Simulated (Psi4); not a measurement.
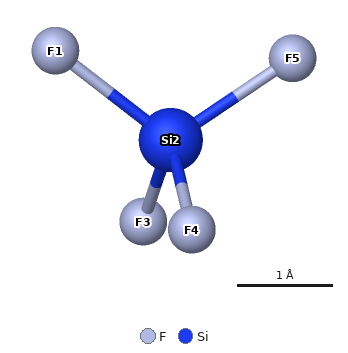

Fig. 1: The structure as given in the input (ball-and-stick view, seen at a tilt; atoms are numbered from 1 in the order of the input). Bond lengths as drawn: F–Si 1.56 Å.

Run report: SiF₄, molecular dynamics (part 1 of 2)

SiF₄, SMILES F[Si](F)(F)F, computed with PBE0/pcseg-1, RKS (Psi4 1.11).

The geometry comes from this level: PBE0-D4/def2-TZVP.

Input (run.py)
```python
import numpy as np
from ase.calculators.psi4 import Psi4
from ase.io import read
from ase import units
from ase.md.velocitydistribution import MaxwellBoltzmannDistribution, Stationary
from ase.md.verlet import VelocityVerlet

mol = read('f4si.xyz')
calc = Psi4(atoms=mol, method='pbe0', basis='pcseg-1', memory='1600MB', num_threads=1, charge=0, multiplicity=1, label='psi4-calc')
mol.calc = calc

MaxwellBoltzmannDistribution(mol, temperature_K=300.0, rng=np.random.default_rng(739))
Stationary(mol)
dyn = VelocityVerlet(mol, 0.25 * units.fs)
def show():
    ep, ek = mol.get_potential_energy(), mol.get_kinetic_energy()
    print(f'step {dyn.nsteps:3d}  Epot {ep:14.6f}  Ekin {ek:9.6f}  Etot {ep + ek:14.6f} eV  T {mol.get_temperature():7.1f} K')
dyn.attach(show)
dyn.run(40)
```

File f4si.xyz
```
5
F4Si
F      0.143200    -0.791930     1.338460
Si     0.000000     0.000000     0.000000
F     -1.047100     1.144420     0.181750
F     -0.477230    -0.967810    -1.129040
F      1.381130     0.615320    -0.391170
```

Hardware: 1 thread of Intel Xeon (Granite Rapids), 12 GiB of memory available, shared host.

Run as:
```bash
python run.py
```

Log
```
gradient() will perform analytic gradient computation.

   => Loading Basis Set <=

    Name: PCSEG-1
    Role: ORBITAL
    Keyword: BASIS

         ---------------------------------------------------------
                                   SCF
                              RKS Reference
                        1 Threads,   1525 MiB Core
         ---------------------------------------------------------

  ==> Geometry <==

    Molecular point group: c1
    Full point group: C1

    Geometry (in Angstrom), charge = 0, multiplicity = 1:

       Center              X                  Y                   Z               Mass
    ------------   -----------------  -----------------  -----------------  -----------------
         F            0.162906048879    -0.834025596555     1.385536359130    18.998403162730
         SI           0.021595013991     0.006381393672     0.023203551812    27.976926534650
         F           -1.111130058270     1.113118880665     0.151410510862    18.998403162730
         F           -0.458283202462    -0.962561989692    -1.146145644973    18.998403162730
         F            1.374706532881     0.674071506225    -0.424970626458    18.998403162730

  Running in c1 symmetry.

  Rotational constants: A =      0.13531  B =      0.13139  C =      0.12824 [cm^-1]
  Rotational constants: A =   4056.52094  B =   3939.05161  C =   3844.60071 [MHz]
  Nuclear repulsion =  266.768196192249377

  Charge       = 0
  Multiplicity = 1
  Electrons    = 50
  Nalpha       = 25
  Nbeta        = 25

  ==> Algorithm <==

  SCF Algorithm Type is DF.
  DIIS enabled.
  MOM disabled.
  Fractional occupation disabled.
  Guess Type is SAD.
  Energy threshold   = 1.00e-08
  Density threshold  = 1.00e-08
  Integral threshold = 1.00e-12

  ==> Primary Basis <==

  Basis Set: PCSEG-1
    Blend: PCSEG-1
    Number of shells: 32
    Number of basis functions: 74
    Number of Cartesian functions: 79
    Spherical Harmonics?: true
    Max angular momentum: 2

  ==> DFT Potential <==

   => LibXC <=

    Version 7.1.2

   => Composite Functional: PBE0 <=

    PBE0 Hyb-GGA Exchange-Correlation Functional

    Deriv               =              1
    GGA                 =           TRUE
    Meta                =          FALSE

    Exchange Hybrid     =           TRUE
    MP2 Hybrid          =          FALSE

   => Exchange Functionals <=

    0.7500   Perdew, Burke & Ernzerhof

   => Exact (HF) Exchange <=

    0.2500               HF

   => Correlation Functionals <=

    1.0000   Perdew, Burke & Ernzerhof

   => LibXC Density Thresholds  <==

    XC_HYB_GGA_XC_PBEH:  1.00E-15

   => Molecular Quadrature <=

    Radial Scheme          =       TREUTLER
    Pruning Scheme         =           NONE
    Nuclear Scheme         =       TREUTLER

    Blocking Scheme        =         OCTREE
    BS radius alpha        =              1
    Pruning alpha          =              1
    Radial Points          =             75
    Spherical Points       =            302
    Total Points           =         109330
    Total Blocks           =            875
    Max Points             =            256
    Max Functions          =             72
    Weights Tolerance      =       1.00E-15

   => Loading Basis Set <=

    Name: (PCSEG-1 AUX)
    Role: JKFIT
    Keyword: DF_BASIS_SCF

  ==> Integral Setup <==

  DFHelper Memory: AOs need 0.020 GiB; user supplied 0.931 GiB.
  SCF_SUBTYPE=INCORE selected. In-core MEM_DF algorithm will be used.
  Using in-core AOs.

  ==> MemDFJK: Density-Fitted J/K Matrices <==

    J tasked:                   Yes
    K tasked:                   Yes
    wK tasked:                   No
    Memory [MiB]:               953
    Algorithm:                 Core
    Schwarz Cutoff:           1E-12
    Mask sparsity (%):       0.4383
    Fitting Condition:        1E-10

   => Auxiliary Basis Set <=

  Basis Set: (PCSEG-1 AUX)
    Blend: DEF2-UNIVERSAL-JKFIT
    Number of shells: 138
    Number of basis functions: 436
    Number of Cartesian functions: 527
    Spherical Harmonics?: true
    Max angular momentum: 4

  Cached 100.0% of DFT collocation blocks in 0.187 [GiB].

  Minimum eigenvalue in the overlap matrix is 3.8604408563E-02.
  Reciprocal condition number of the overlap matrix is 1.1517257417E-02.
    Using symmetric orthogonalization.

  ==> Pre-Iterations <==

  SCF Guess: Superposition of Atomic Densities via on-the-fly atomic UHF (no occupation information).

   -------------------------
    Irrep   Nso     Nmo
   -------------------------
     A         74      74
   -------------------------
    Total      74      74
   -------------------------

  ==> Iterations <==

                           Total Energy        Delta E     RMS |[F,P]|

   @DF-RKS iter SAD:  -687.90508058415560   -6.87905e+02   0.00000e+00
   @DF-RKS iter   1:  -688.37130597676980   -4.66225e-01   8.93739e-03 DIIS/ADIIS
   @DF-RKS iter   2:  -688.24729495574172    1.24011e-01   1.24027e-02 DIIS/ADIIS
   @DF-RKS iter   3:  -688.50791016116727   -2.60615e-01   2.99305e-04 DIIS/ADIIS
   @DF-RKS iter   4:  -688.50807389037561   -1.63729e-04   7.34095e-05 DIIS
   @DF-RKS iter   5:  -688.50807942822655   -5.53785e-06   4.97784e-05 DIIS
   @DF-RKS iter   6:  -688.50808373305722   -4.30483e-06   2.86999e-06 DIIS
   @DF-RKS iter   7:  -688.50808374843223   -1.53750e-08   2.53132e-07 DIIS
   @DF-RKS iter   8:  -688.50808374842984    2.38742e-12   2.91297e-07 DIIS
   @DF-RKS iter   9:  -688.50808374857513   -1.45292e-10   1.97151e-08 DIIS
   @DF-RKS iter  10:  -688.50808374857581   -6.82121e-13   1.67409e-09 DIIS
  Energy and wave function converged.

  ==> Post-Iterations <==

   Electrons on quadrature grid:
      Ntotal   =   50.0000152631 ; deviation = 1.526e-05

    Orbital Energies [Eh]
    ---------------------

    Doubly Occupied:

       1A    -66.436944     2A    -24.812767     3A    -24.809445
       4A    -24.804414     5A    -24.798785     6A     -5.511507
       7A     -3.851145     8A     -3.851082     9A     -3.850792
      10A     -1.309825    11A     -1.280968    12A     -1.274516
      13A     -1.268605    14A     -0.652071    15A     -0.579335
      16A     -0.576440    17A     -0.572770    18A     -0.520555
      19A     -0.520018    20A     -0.511856    21A     -0.509796
      22A     -0.507620    23A     -0.478384    24A     -0.473940
      25A     -0.471057

    Virtual:

      26A     -0.007002    27A      0.067724    28A      0.076654
      29A      0.083012    30A      0.220414    31A      0.227625
      32A      0.236435    33A      0.246988    34A      0.556479
      35A      0.556995    36A      0.838149    37A      0.856456
      38A      0.859096    39A      1.012033    40A      1.015339
      41A      1.065155    42A      1.074382    43A      1.078657
      44A      1.080408    45A      1.084776    46A      1.093600
      47A      1.102284    48A      1.219893    49A      1.231405
      50A      1.244965    51A      1.856257    52A      1.861755
      53A      1.870581    54A      2.078342    55A      2.337275
      56A      2.341263    57A      2.345467    58A      2.385451
      59A      2.386593    60A      2.393056    61A      2.393900
      62A      2.395487    63A      2.396090    64A      2.401241
      65A      2.402572    66A      2.580590    67A      2.605068
      68A      2.634880    69A      2.751109    70A      2.752190
      71A      2.896415    72A      3.209603    73A      3.220810
      74A      3.238930

    Final Occupation by Irrep:
              A
    DOCC [    25 ]
    NA   [    25 ]
    NB   [    25 ]

  @DF-RKS Final Energy:  -688.50808374857581

   => Energetics <=

    Nuclear Repulsion Energy =            266.7681961922493770
    One-Electron Energy =               -1488.5108701888382257
    Two-Electron Energy =                 580.4726160914265165
    DFT Exchange-Correlation Energy =     -47.2380258434135172
    Empirical Dispersion Energy =           0.0000000000000000
    VV10 Nonlocal Energy =                  0.0000000000000000
    Total Energy =                       -688.5080837485758138

Computation Completed

Properties will be evaluated at   0.000000,   0.000000,   0.000000 [a0]

Properties computed using the SCF density matrix

 Multipole Moments:

 ------------------------------------------------------------------------------------
     Multipole            Electronic (a.u.)      Nuclear  (a.u.)        Total (a.u.)
 ------------------------------------------------------------------------------------

 L = 1.  Multiply by 2.5417464519 to convert [e a0] to [Debye]
 Dipole X            :          0.0862923            0.0304701            0.1167624
 Dipole Y            :          0.0355138            0.0090040            0.0445178
 Dipole Z            :          0.0721521            0.0327397            0.1048918
 Magnitude           :                                                    0.1631490

 ------------------------------------------------------------------------------------

	total time  =          2 seconds =       0.03 minutes

         ------------------------------------------------------------
                                   SCF GRAD
         ------------------------------------------------------------

  ==> Geometry <==

    Molecular point group: c1
    Full point group: C1

    Geometry (in Angstrom), charge = 0, multiplicity = 1:

       Center              X                  Y                   Z               Mass
    ------------   -----------------  -----------------  -----------------  -----------------
         F            0.162906048879    -0.834025596555     1.385536359130    18.998403162730
         SI           0.021595013991     0.006381393672     0.023203551812    27.976926534650
         F           -1.111130058270     1.113118880665     0.151410510862    18.998403162730
         F           -0.458283202462    -0.962561989692    -1.146145644973    18.998403162730
         F            1.374706532881     0.674071506225    -0.424970626458    18.998403162730

  Nuclear repulsion =  266.768196192249377

  ==> Basis Set <==

  Basis Set: PCSEG-1
    Blend: PCSEG-1
    Number of shells: 32
    Number of basis functions: 74
    Number of Cartesian functions: 79
    Spherical Harmonics?: true
    Max angular momentum: 2

  ==> DFJKGrad: Density-Fitted SCF Gradients <==

    Gradient:                    1
    J tasked:                  Yes
    K tasked:                  Yes
    wK tasked:                  No
    Integrals threads:           1
    Memory [MiB]:             1144
    Schwarz Cutoff:          1E-12
    Fitting Condition:       1E-10

   => Auxiliary Basis Set <=

  Basis Set: (PCSEG-1 AUX)
    Blend: DEF2-UNIVERSAL-JKFIT
    Number of shells: 138
    Number of basis functions: 436
    Number of Cartesian functions: 527
    Spherical Harmonics?: true
    Max angular momentum: 4

  ==> DFT Potential <==

   => LibXC <=

    Version 7.1.2

   => Composite Functional: PBE0 <=

    PBE0 Hyb-GGA Exchange-Correlation Functional

    Deriv               =              1
    GGA                 =           TRUE
    Meta                =          FALSE

    Exchange Hybrid     =           TRUE
    MP2 Hybrid          =          FALSE

   => Exchange Functionals <=

    0.7500   Perdew, Burke & Ernzerhof

   => Exact (HF) Exchange <=

    0.2500               HF

   => Correlation Functionals <=

    1.0000   Perdew, Burke & Ernzerhof

   => LibXC Density Thresholds  <==

    XC_HYB_GGA_XC_PBEH:  1.00E-15

   => Molecular Quadrature <=

    Radial Scheme          =       TREUTLER
    Pruning Scheme         =           NONE
    Nuclear Scheme         =       TREUTLER

    Blocking Scheme        =         OCTREE
    BS radius alpha        =              1
    Pruning alpha          =              1
    Radial Points          =             75
    Spherical Points       =            302
    Total Points           =         109330
    Total Blocks           =            875
    Max Points             =            256
    Max Functions          =             72
    Weights Tolerance      =       1.00E-15

  -Total Gradient:
     Atom            X                  Y                   Z
    ------   -----------------  -----------------  -----------------
       1       -0.001312409249    -0.010506620378     0.011834531763
       2        0.016590795949     0.013587058558    -0.000776562723
       3       -0.002345850572    -0.002260434697    -0.005893692491
       4       -0.002948969920     0.002862304901    -0.002561625860
       5       -0.010409307485    -0.003950726100    -0.002616915248

	total time  =          1 seconds =       0.02 minutes
```

Standard output
```
step   0  Epot  -18735.241697  Ekin  0.163589  Etot  -18735.078109 eV  T   253.1 K
step   1  Epot  -18735.241750  Ekin  0.164150  Etot  -18735.077600 eV  T   254.0 K
step   2  Epot  -18735.242581  Ekin  0.164754  Etot  -18735.077827 eV  T   254.9 K
step   3  Epot  -18735.243317  Ekin  0.165399  Etot  -18735.077918 eV  T   255.9 K
step   4  Epot  -18735.244051  Ekin  0.166083  Etot  -18735.077968 eV  T   257.0 K
step   5  Epot  -18735.244804  Ekin  0.166803  Etot  -18735.078001 eV  T   258.1 K
step   6  Epot  -18735.245582  Ekin  0.167555  Etot  -18735.078027 eV  T   259.3 K
step   7  Epot  -18735.246386  Ekin  0.168337  Etot  -18735.078049 eV  T   260.5 K
step   8  Epot  -18735.247213  Ekin  0.169145  Etot  -18735.078068 eV  T   261.7 K
step   9  Epot  -18735.248062  Ekin  0.169975  Etot  -18735.078087 eV  T   263.0 K
step  10  Epot  -18735.248930  Ekin  0.170825  Etot  -18735.078105 eV  T   264.3 K
step  11  Epot  -18735.249814  Ekin  0.171690  Etot  -18735.078125 eV  T   265.6 K
step  12  Epot  -18735.250710  Ekin  0.172566  Etot  -18735.078144 eV  T   267.0 K
step  13  Epot  -18735.251615  Ekin  0.173450  Etot  -18735.078165 eV  T   268.4 K
step  14  Epot  -18735.252525  Ekin  0.174337  Etot  -18735.078187 eV  T   269.7 K
step  15  Epot  -18735.253434  Ekin  0.175224  Etot  -18735.078211 eV  T   271.1 K
step  16  Epot  -18735.254340  Ekin  0.176105  Etot  -18735.078235 eV  T   272.5 K
step  17  Epot  -18735.255237  Ekin  0.176976  Etot  -18735.078262 eV  T   273.8 K
step  18  Epot  -18735.256121  Ekin  0.177831  Etot  -18735.078290 eV  T   275.2 K
step  19  Epot  -18735.256985  Ekin  0.178665  Etot  -18735.078319 eV  T   276.4 K
step  20  Epot  -18735.257824  Ekin  0.179474  Etot  -18735.078350 eV  T   277.7 K
step  21  Epot  -18735.258632  Ekin  0.180250  Etot  -18735.078382 eV  T   278.9 K
step  22  Epot  -18735.259403  Ekin  0.180988  Etot  -18735.078416 eV  T   280.0 K
step  23  Epot  -18735.260131  Ekin  0.181681  Etot  -18735.078450 eV  T   281.1 K
step  24  Epot  -18735.260809  Ekin  0.182323  Etot  -18735.078486 eV  T   282.1 K
step  25  Epot  -18735.261430  Ekin  0.182908  Etot  -18735.078522 eV  T   283.0 K
step  26  Epot  -18735.261987  Ekin  0.183428  Etot  -18735.078559 eV  T   283.8 K
step  27  Epot  -18735.262473  Ekin  0.183877  Etot  -18735.078595 eV  T   284.5 K
step  28  Epot  -18735.262881  Ekin  0.184248  Etot  -18735.078632 eV  T   285.1 K
step  29  Epot  -18735.263203  Ekin  0.184535  Etot  -18735.078668 eV  T   285.5 K
step  30  Epot  -18735.263432  Ekin  0.184729  Etot  -18735.078703 eV  T   285.8 K
step  31  Epot  -18735.263563  Ekin  0.184826  Etot  -18735.078737 eV  T   286.0 K
step  32  Epot  -18735.263586  Ekin  0.184817  Etot  -18735.078769 eV  T   286.0 K
step  33  Epot  -18735.263497  Ekin  0.184698  Etot  -18735.078799 eV  T   285.8 K
step  34  Epot  -18735.263289  Ekin  0.184462  Etot  -18735.078827 eV  T   285.4 K
step  35  Epot  -18735.262956  Ekin  0.184103  Etot  -18735.078852 eV  T   284.9 K
step  36  Epot  -18735.262492  Ekin  0.183618  Etot  -18735.078875 eV  T   284.1 K
step  37  Epot  -18735.261894  Ekin  0.183000  Etot  -18735.078894 eV  T   283.2 K
step  38  Epot  -18735.261156  Ekin  0.182247  Etot  -18735.078909 eV  T   282.0 K
step  39  Epot  -18735.260275  Ekin  0.181354  Etot  -18735.078921 eV  T   280.6 K
step  40  Epot  -18735.259248  Ekin  0.180318  Etot  -18735.078929 eV  T   279.0 K
```

Trajectory as extended XYZ (Å, eV, eV/Å), 41 frames, from step=0 to step=40
```
5
Properties=species:S:1:pos:R:3:forces:R:3 step=0 energy=-18735.24185
F     0.1432   -0.7919    1.3385    0.1103  -0.6011   0.9839
Si    0.0000    0.0000    0.0000    0.0001  -0.0001   0.0002
F    -1.0471    1.1444    0.1817   -0.7639   0.8315   0.1555
F    -0.4772   -0.9678   -1.1290   -0.3669  -0.7169  -0.8147
F     1.3811    0.6153   -0.3912    1.0338   0.4444  -0.2902
5
Properties=species:S:1:pos:R:3:forces:R:3 step=1 energy=-18735.24190
F     0.1436   -0.7929    1.3394    0.1121  -0.5532   0.9506
Si    0.0008    0.0004    0.0005   -0.0436  -0.0479   0.0208
F    -1.0483    1.1432    0.1809   -0.7538   0.8580   0.1401
F    -0.4766   -0.9673   -1.1291   -0.3455  -0.7196  -0.8037
F     1.3802    0.6165   -0.3919    1.0610   0.4814  -0.2820
5
Properties=species:S:1:pos:R:3:forces:R:3 step=2 energy=-18735.24273
F     0.1441   -0.7938    1.3403    0.1118  -0.5258   0.9108
Si    0.0015    0.0007    0.0010   -0.0876  -0.0957   0.0413
F    -1.0496    1.1420    0.1800   -0.7435   0.8560   0.1467
F    -0.4760   -0.9669   -1.1293   -0.3336  -0.7136  -0.7896
F     1.3794    0.6176   -0.3926    1.0946   0.4934  -0.2877
5
Properties=species:S:1:pos:R:3:forces:R:3 step=3 energy=-18735.24347
F     0.1445   -0.7948    1.3413    0.1115  -0.4973   0.8699
Si    0.0023    0.0011    0.0015   -0.1316  -0.1431   0.0615
F    -1.0509    1.1408    0.1791   -0.7362   0.8540   0.1537
F    -0.4755   -0.9664   -1.1294   -0.3232  -0.7067  -0.7750
F     1.3785    0.6188   -0.3933    1.1248   0.5053  -0.2903
5
Properties=species:S:1:pos:R:3:forces:R:3 step=4 energy=-18735.24420
F     0.1450   -0.7958    1.3424    0.1111  -0.4681   0.8281
Si    0.0030    0.0015    0.0020   -0.1753  -0.1899   0.0814
F    -1.0522    1.1397    0.1782   -0.7287   0.8511   0.1607
F    -0.4749   -0.9660   -1.1296   -0.3128  -0.6989  -0.7593
F     1.3778    0.6200   -0.3940    1.1527   0.5168  -0.2917
```

The Psi4 run behind this (5 atoms in its input) took 2 min (wall time) on one thread of Intel Xeon 6975P-C (Granite Rapids). The machine was shared with other jobs.
